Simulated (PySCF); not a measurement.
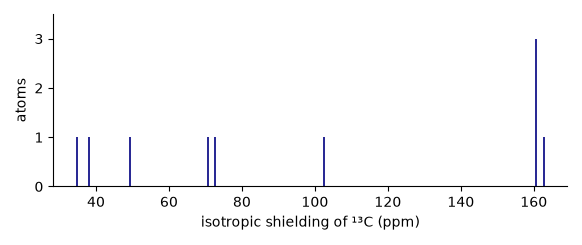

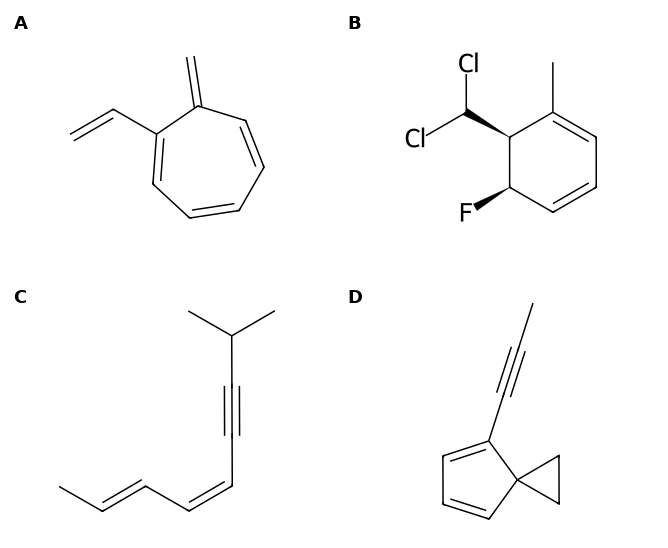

The sticks are computed shieldings of one of the molecules, for one fixed geometry (PBE0-D3(BJ)/def2-SVP) with near-equal lines merged to their mean. Low shielding means a high chemical shift. Method: GIAO PBE0/pcSseg-1 NMR shielding, non-relativistic, IEF-PCM water (PySCF 2.14.0).

Question: Match the spectrum to a structure.

Answer: C, `C/C=C/C=C\C#CC(C)C`. Its 10 C atoms give lines at 34.7, 38.0, 49.4, 70.6, 72.5, 102.6, 160.6 (3 atoms), 162.8 ppm.

Cost: 4 timed runs behind this (PBE0/pcSseg-1 NMR shielding; inputs of 20 to 24 atoms) needed 42 to 57 s of wall time each, on one thread (processor not recorded).
